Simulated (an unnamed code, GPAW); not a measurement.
# Geometry or basis: what sets the conductance of ethane-1,2-dithiol between two Al chains, part 2 of 4

Wanted: T(E) of ethane-1,2-dithiol between two Al chains at a relaxed geometry in two programs, beside the unrelaxed structure.

GPAW 26.7.0 and the unnamed code; unnamed-code plane waves; relaxation of the junction with the lead ends held; PAW set soft_1 (the session's first sound run).

So far. Step 2 (Relaxation): The relaxation lowered the energy of the cell by 1.42 eV.

### 3. Plane-wave reference (PBE)

Plane waves give the reference curve, free of the bias of atom-centred orbitals.

This step: unnamed-code plane waves; Landauer transmission by layers, zero bias; PAW set soft_1 (unnamed code).

input.yaml

```yaml
crystal:
  lattice:
    - [9.3589019158, 0.0, 0.0]
    - [0.0, 9.0, 0.0]
    - [0.0, 0.0, 38.0905692368]
  atoms:
    - { symbol: Al, position: [0.5, 0.5, 0.031503861] }
    - { symbol: Al, position: [0.5, 0.5, 0.0945115831] }
    - { symbol: Al, position: [0.5, 0.5, 0.1575193052] }
    - { symbol: Al, position: [0.5, 0.5, 0.2205270272] }
    - { symbol: Al, position: [0.5, 0.5, 0.2835347493] }
    - { symbol: Al, position: [0.4844325029, 0.3365566547, 0.3382096487] }
    - { symbol: Al, position: [0.4898614777, 0.4765533512, 0.398059815] }
    - { symbol: S, position: [0.4582379815, 0.3741761634, 0.4507274923] }
    - { symbol: H, position: [0.6500998186, 0.4433489966, 0.5103992651] }
    - { symbol: H, position: [0.5154880646, 0.6247706417, 0.4724757322] }
    - { symbol: C, position: [0.4620311192, 0.5267617359, 0.4835016868] }
    - { symbol: C, position: [0.5391709412, 0.4732261194, 0.516448873] }
    - { symbol: H, position: [0.4857116773, 0.3751924836, 0.5274664147] }
    - { symbol: H, position: [0.351079475, 0.5565843469, 0.4895370888] }
    - { symbol: S, position: [0.5431182417, 0.625736523, 0.5492203857] }
    - { symbol: Al, position: [0.5106072707, 0.5235985364, 0.6018806724] }
    - { symbol: Al, position: [0.5161610418, 0.6632407396, 0.6617707031] }
    - { symbol: Al, position: [0.5, 0.5, 0.7164652507] }
    - { symbol: Al, position: [0.5, 0.5, 0.7794729728] }
    - { symbol: Al, position: [0.5, 0.5, 0.8424806948] }
    - { symbol: Al, position: [0.5, 0.5, 0.9054884169] }
    - { symbol: Al, position: [0.5, 0.5, 0.968496139] }
kpoints:
  mp_grid: { grid: [1, 1, 2] }
hamiltonian:
  xc: pbe
  pseudopotentials: { kind: paw, paw: { folder: soft_1 } }
scf:
  occupations: { method: fermi_dirac, width: 0.1 }
output:
  transmission:
    leads: [[0, 1]]
    e_range: [-2, 2]
    de: 0.025
    kmesh: [1, 1]
    reduced_basis: true
  write_potential: true
  write_density: true
  volumetric_format: npy
  elf: true
```

Command:

```console
$ dft run input.yaml --threads 4 --pin off --max-ram 8192MiB --backend cpu --events-out ev --progress --plain --runs-dir out
```

Numbers of over 12 decimals in the logs are rounded to 6 here.

Log:

```text
[...]
Crystal: 22 atoms, lattice volume = 3208.373 Å³
Basis set: ecut = 420 eV, 62663 PW (Γ)
Bands: 55, of which v1, the nominal top of the filled ones, is band 33 counted from 1 (32 counted from 0)
Symmetry: 1 space group operations
[...]
k-points: 2
[...]
SCF iter   1: F=—  HF=-9876.548878 eV  |F-HF|=—  |Δ(HF+E_count)|=         —  Δρ=2.01e-2  dr2=1.94e1  ethr=3.10e-3  ⟨swp⟩=19.5  Hψ=749  notcnv=0
[...]
SCF iter  12: F=-9870.758363 eV  HF=-9870.758363 eV  |F-HF|=8.21e-9  |Δ(HF+E_count)|=   1.70e-7  Δρ=7.84e-7  dr2=3.75e-8  ethr=1.52e-10  ⟨swp⟩=20.0  Hψ=534  notcnv=0
SCF 1 converged in 12 iterations: F = -9870.758363 eV  dr2 = 3.75e-8
[...]
transmission: 47 of 282 steps passed
transmission: 94 of 282 steps passed
[...]
transmission: 282 of 282 steps passed
WARN: The output density's exchange-correlation potential varies sharply where the density is thin. Do not read a vacuum level from v_tot or v_xc, or from such a field of the output density. On a cell that repeats whose density bears no net charge and no dipole along the vacuum's axis use v_es (v_loc + v_h of the components); under efield.dipole_correction with no amplitude use v_es + v_field, which holds any externa [...]
SCF converged after 12 iterations
Free energy (F): -9870.758363 eV
[...]
Internal energy: -9870.144947 eV  (E = F + TS)
E sigma→0 (E₀):  -9870.451655 eV
Entropy (-TS):   -0.613416 eV (-27.883 meV/atom)
Fermi energy:    -2.957902 eV
[...]
--- Band table (eV) ---
  k-point 0: bands = [... 29 lower, -3.2885, -3.1963, -3.1277, -3.0347, -2.9005, -2.8180, -2.6411, -2.5405, ... 18 higher]
  k-point 1: bands = [... 29 lower, -3.2897, -3.1959, -3.1232, -3.0357, -2.9099, -2.8163, -2.6282, -2.5430, ... 18 higher]
--- Transmission ---
  basis      : 737 plane waves across, 47 finite elements along
  points     : 1, standing for a mesh of 1 x 1
  filling    : by the input's occupations and mesh, since the crystals that have channels conduct as metals do. If one of these is a semiconductor, that mesh has misplaced its level
  energies   : 161 from -2.000000 to 2.000000 eV about the Fermi level, 0.025000 eV apart; the leads are filled to 0.000000 eV, and channels, transmission and decay are at 0.000000 eV
  crystal 0  : Al1, at the sites [0, 1], period 2.4000 Å, over 24.00 Å; its Hamiltonian steps by up to 2.5 meV
    offset         : up to 0.0000 Å between an atom of the period and one for which it stands
    filled         : 12.3 meV over the level at which it is neutral
    channels       : 2.000000e0 a spin
    conductance    : 1.8397e14 S/m² at 300 K; may be off by some 0.0 % by where its bands' edges are placed, 0.0 % from the distance to neutral
  junction   : crystal 0 to crystal 0, 0.70 to 36.39 Å
    transmission   : 3.301448e-3 a spin
    error estimate : 9.792422e-7 a spin from the reduction of the transverse basis, at the most 4.327163e-5 at 1.975000 eV
    conductance    : 3.0352e11 S/m² at 300 K (3.0352e11 on every other energy)
    error estimate : 0.0 % from the energy spacing and 0.0 % from band edges of the leads and from resonances (wavevectors taken as independent; lower de), 0.0 % from the reduction of the transverse basis, 1.8 % from the steps of its leads' Hamiltonians or their offsets (lay more layers), 4.5 % from the distance to neutral
    resistance     : 3.2892e0 Ω µm² beyond half of each lead's own
```

The job ended after 56 s (4 threads of Intel Xeon Platinum 8488C (Sapphire Rapids), shared host; peak memory 2.8 GiB).

In the SCF lines HF is the Harris–Foulkes energy and dr2 the Hartree energy of the density residual, in eV; the loop may stop once dr2 is under the threshold and the program's other checks hold. Hψ counts applications of the Hamiltonian.

Numbers from this step:

```
free energy                                             : -9870.7584 eV
lead level                                              : 0 eV from the Fermi level
transmission at the Fermi level (one spin)              : 0.003301
open channels of the lead at the Fermi level (one spin) : 2
step of the potential along the lead                    : 2.5 meV
offset of the lead                                      : 0 Å
filling of the lead less its bulk value, in size        : 12.3 meV
conductance                                             : 0.003300 G₀
```

One spin. Transmission, zone mean against energy, zero at the Fermi level:

```
energy (eV)  transmission, zone mean
    -2.0000                  0.00608
    -1.7500                   0.0227
    -1.6500                   0.0297
    -1.5000                  0.00911
    -1.2500                   1.5e-5
    -1.0000                        0
    -0.7500                        0
    -0.5000                        0
    -0.2500                   7.2e-4
     0.0000                  0.00330
     0.2500                  0.00605
     0.5000                  0.00887
     0.7500                   0.0124
     1.0000                   0.0188
     1.2500                   0.0211
     1.5000                   0.0227
     1.7500                   0.0466
     2.0000                    0.124
```

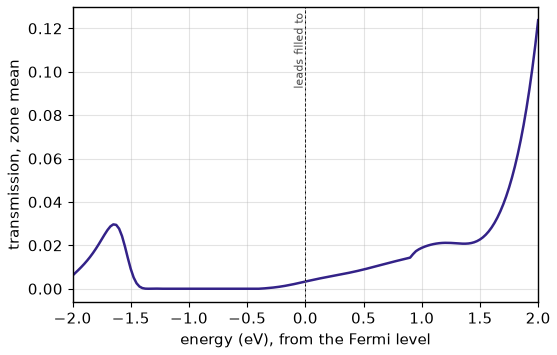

Transmission, zone mean against energy.

One spin. The open channels, zone mean by energy, zero at the Fermi level:

```
energy (eV)  open channels, zone mean
     -2.000                         1
     -1.800                         1
     -1.600                         1
     -1.400                         1
     -1.200                         0
     -1.000                         0
     -0.800                         0
     -0.600                         0
     -0.400                         0
     -0.200                         2
      0.000                         2
      0.200                         2
      0.400                         2
      0.600                         2
      0.800                         2
      1.000                         3
      1.200                         3
      1.400                         3
      1.600                         3
      1.800                         3
      2.000                         3
```

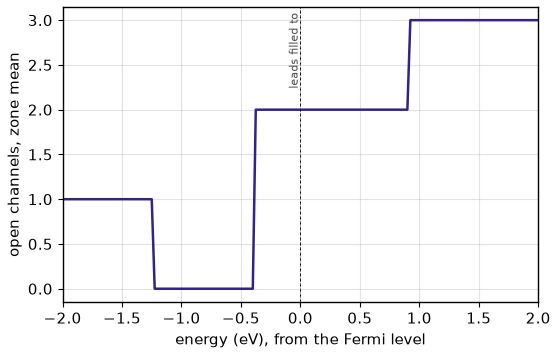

Open channels, zone mean, plotted against energy.

Crystal 0, spin -, k parallel (0, 0); distinct values, listed up to 1.5 1/Å. The Im kz of the slowest decaying states by energy, zero at the Fermi level:

```
energy (eV)  decay 1 (Å⁻¹)  decay 2 (Å⁻¹)  decay 3 (Å⁻¹)  decay 4 (Å⁻¹)
     -2.000          0.672          0.672           1.15           1.26
     -1.500          0.558          0.558           1.09           1.21
     -1.000         0.0786          0.413          0.413           1.03
     -0.500          0.116          0.172          0.173          0.967
      0.000          0.119          0.897           1.03           1.11
      0.500         0.0935          0.821          0.967           1.05
      1.000          0.736          0.896          0.990           1.06
      1.500          0.640          0.820          0.921          0.999
      2.000          0.526          0.735          0.846          0.930
```

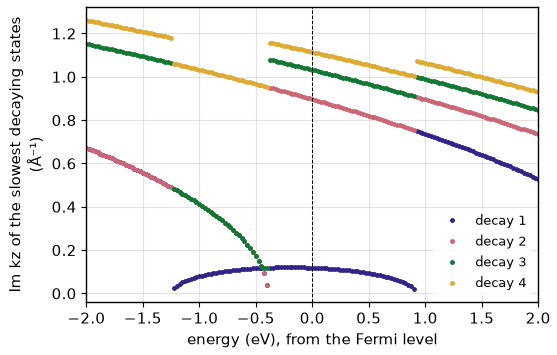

Im kz of the slowest decaying states, plotted against energy.

Crystal 0, spin -, k parallel (0, 0). Table of Re kz of states that move upwards by energy, zero at the Fermi level:

```
energy (eV)  channel 1 (Å⁻¹)  channel 2 (Å⁻¹)  channel 3 (Å⁻¹)
     -2.000             1.13                -                -
     -1.500             1.22                -                -
     -1.000                -                -                -
     -0.500                -                -                -
      0.000            0.333            0.333                -
      0.500            0.502            0.502                -
      1.000            -1.26            0.626            0.627
      1.500            -1.17            0.730            0.730
      2.000            -1.11            0.821            0.821
```

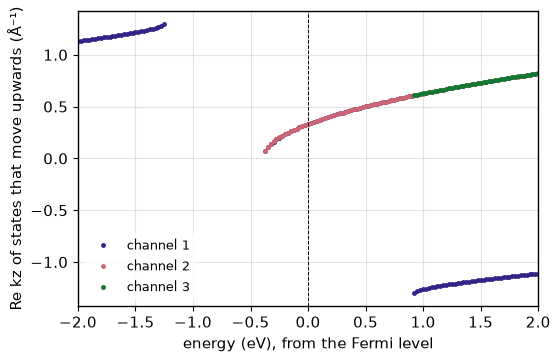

Re kz of states that move upwards, plotted against energy.

The electrostatic potential energy of an electron (with the applied field's), less the Fermi level, planar mean oscillates, so the rows of the table below give means over windows of 2.31 Å about each position, cut where the curve ends. Its first 14 maxima inside the range that stand out by 2 % of the span (Å: eV): 1.2: 3.23, 2.4: 3.84, 3.6: 3.23, 4.8: 3.84, 7.1: 3.83, 9.5: 3.76, 11.9: 3.44, 12.9: 3.11, 14.0: 3.54, 16.2: 3.49, 17.9: 2.87, 19.0: 3.20, 20.2: 2.87, 21.9: 3.49. Its first 14 minima: 0.9: 3.20, 1.5: 3.20, 3.3: 3.20, 3.9: 3.20, 5.7: 3.20, 8.6: 3.18, 11.2: 3.06, 12.5: 3.07, 13.2: 3.06, 15.5: 2.94, 17.3: 2.70, 18.5: 2.64, 19.6: 2.64, 20.8: 2.70.

Table of electrostatic potential energy of an electron (with the applied field's), less the Fermi level, planar mean by z; means over each step:

```
z (Å)  electrostatic potential energy of an electron (with the applied field's), less the Fermi level, planar mean (eV)
 1.16                                                                                                              3.43
 3.46                                                                                                              3.43
 5.77                                                                                                              3.43
 8.08                                                                                                              3.41
10.39                                                                                                              3.33
12.70                                                                                                              3.21
15.01                                                                                                              3.17
17.32                                                                                                              2.90
19.63                                                                                                              2.83
21.94                                                                                                              3.07
24.25                                                                                                              3.22
26.56                                                                                                              3.18
28.87                                                                                                              3.40
31.18                                                                                                              3.45
33.49                                                                                                              3.45
35.80                                                                                                              3.45
```

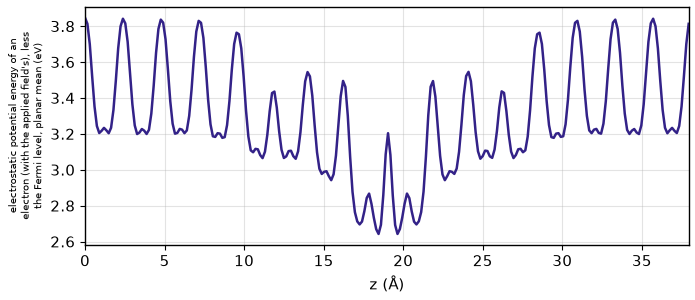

Electrostatic potential energy of an electron (with the applied field's), less the Fermi level, planar mean, plotted against z.

The valence density, planar mean oscillates, so the rows of the table below give means over windows of 2.38 Å about each position, cut where the curve ends. Its maxima inside the range that stand out by 2 % of the span (Å: e/Å³): 2.4: 0.0169, 4.8: 0.0169, 7.0: 0.0170, 9.4: 0.0170, 11.8: 0.0196, 14.3: 0.0175, 18.2: 0.0629, 19.9: 0.0630, 23.8: 0.0175, 26.3: 0.0196, 28.7: 0.0170, 31.1: 0.0170, 33.3: 0.0169, 35.7: 0.0169. Its first 14 minima: 1.2: 0.0121, 3.6: 0.0121, 6.0: 0.0122, 8.3: 0.0123, 10.6: 0.0129, 12.9: 0.0142, 15.3: 0.0123, 19.0: 0.0476, 22.8: 0.0123, 25.1: 0.0142, 27.5: 0.0129, 29.8: 0.0123, 32.1: 0.0122, 34.5: 0.0121.

The valence density, planar mean by z; means over each step:

```
z (Å)  valence density, planar mean (e/Å³)
 1.19                               0.0148
 3.57                               0.0148
 5.95                               0.0149
 8.33                               0.0149
10.71                               0.0159
13.09                               0.0164
15.47                               0.0186
17.85                               0.0542
20.23                               0.0542
22.61                               0.0187
24.99                               0.0164
27.37                               0.0159
29.75                               0.0149
32.13                               0.0149
34.51                               0.0148
36.89                               0.0147
```

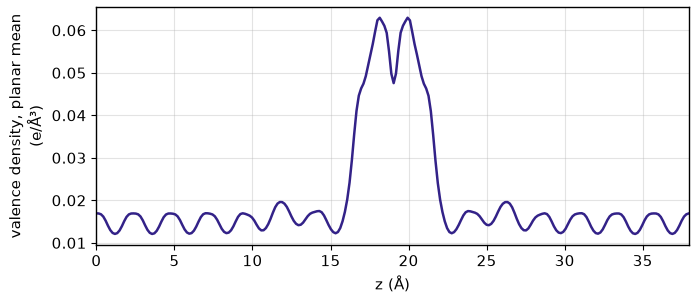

Valence density, planar mean against z.

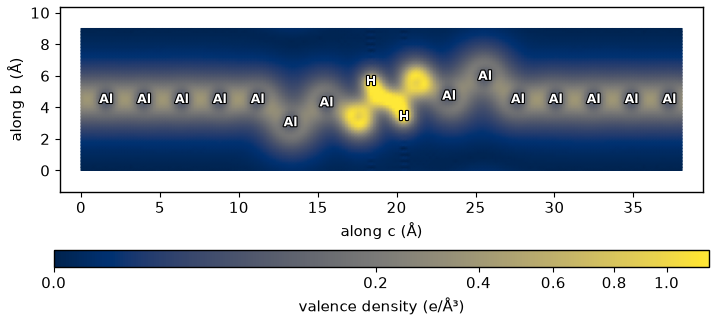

Valence density in the cb plane at fractional x = 0.500, with atoms of Al and H within 0.2 Å of it. It is the smooth field of the valence electrons, not physical close to the nuclei. The colour scale is stretched toward low values.

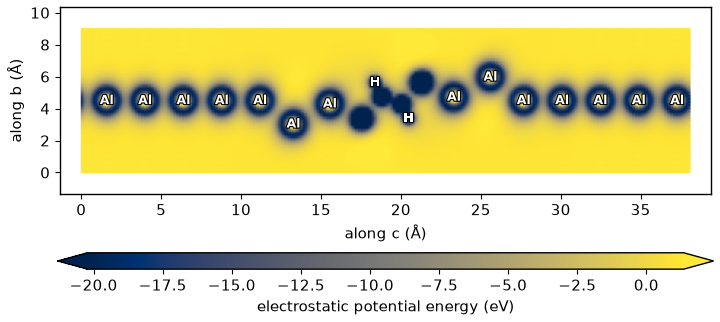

Electrostatic potential energy in the cb plane at fractional x = 0.500, with atoms of Al and H within 0.2 Å of it. With pseudopotentials it is smooth inside the atoms' cores, unlike the true potential.

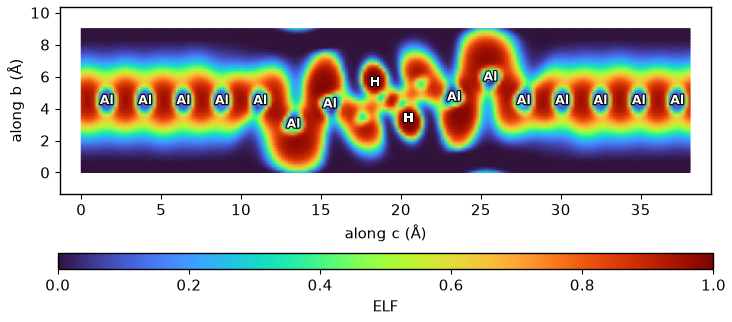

ELF in the cb plane at fractional x = 0.500, with atoms of Al and H within 0.2 Å of it. It is the smooth field of the valence electrons, not physical close to the nuclei.

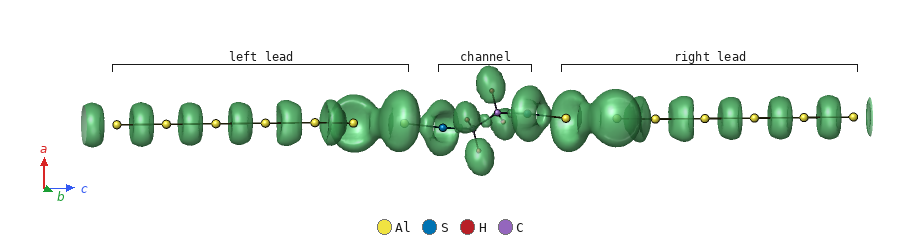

Surface of ELF = 0.85.

T at the Fermi level is 0.00330 of 2 open channels a spin.

(Part 2 of 4 ends here.)

[Logs are printed without paths, hosts, clocks, repeated set-up lines and the standing remarks that a program may print on its own settings, such as how far it seeks lower states.]

[Hosts, paths, dates, database ids (printed as entryN), source tags and the programs' standing remarks are cut or masked in the printed files.]
